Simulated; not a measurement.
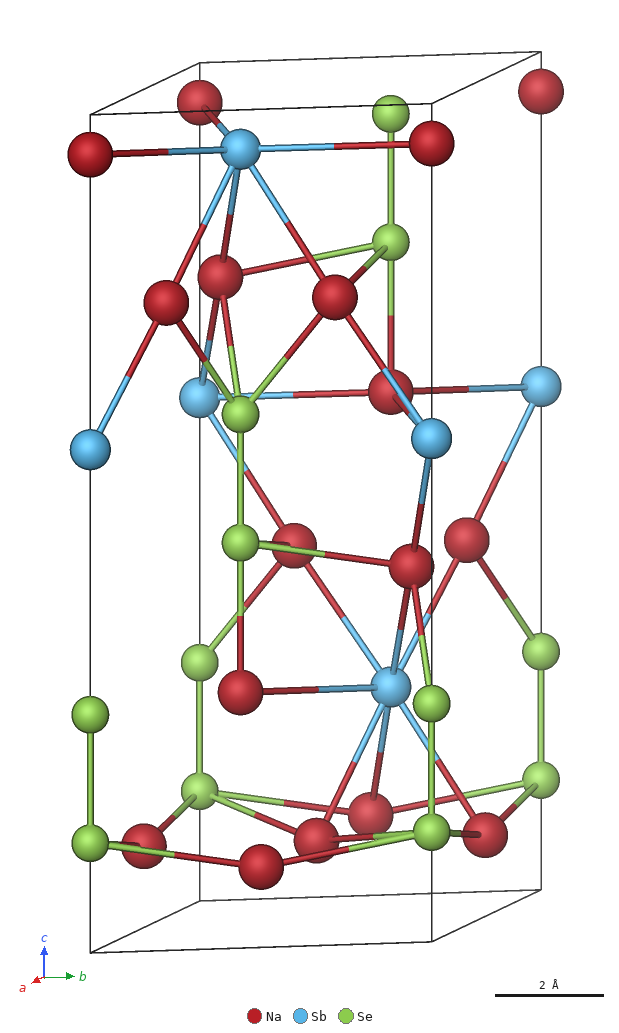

This ball-and-stick model is shown slightly off an axis. The lines enclose the conventional unit cell; boundary atoms appear with their images. Cell: a = 6.47 Å, b = 6.47 Å, c = 15.76 Å, α = 90.00°, β = 90.00°, γ = 120.00°.

The initial geometry was a random cell made by a generator, so it need not be a real form of the compound. Earlier steps of the study, as a rule a relaxation of our own, may have changed the cell and positions, so they can lie some per cent off the listed ones. The program was used for an electronic-structure calculation on it.

> Caption:

The formula is Na₄SbSe₂. The lattice is rhombohedral (trigonal R) and the space group R3m (No. 160). It has 21 atoms to the cell (12 Na, 3 Sb, 6 Se).

Calculation details: DFT PBE, scalar-relativistic, plane waves, PAW; a cutoff energy of 420 eV, k-points about 0.20 Å⁻¹ apart, Gaussian smearing of 0.1 eV, no spin polarisation.

> What does the calculation say: metal or gapped?

A metal: bands cross the Fermi level.

> What charge does Bader's analysis assign to each element?

Na +0.76 e; Sb -1.33 e; Se -0.94 to -0.76 e.

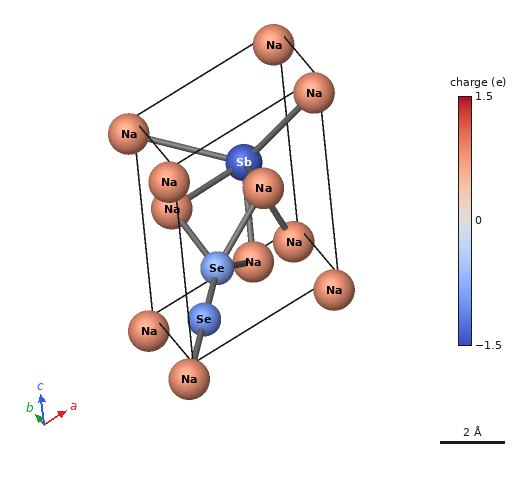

The atoms coloured by those charges. The run's cell of 7 atoms is drawn, so axes and origin can differ from the first picture.

> Is this the optimised geometry for these settings?

Yes. The largest force is 0.01 eV/Å. The pressure is 0.0 GPa, close to zero.

The PBE single point behind this (7 atoms in its input) needed 71 s of wall time on one thread of AMD EPYC 9R45 (Zen 5), with a peak memory of 0.93 GiB. The command was `dft run input.yaml --threads 1 --pin off --max-ram 2560MiB --backend cpu --events-out ev --progress --plain --runs-dir out`. The host was shared with other jobs. The program was a development build.
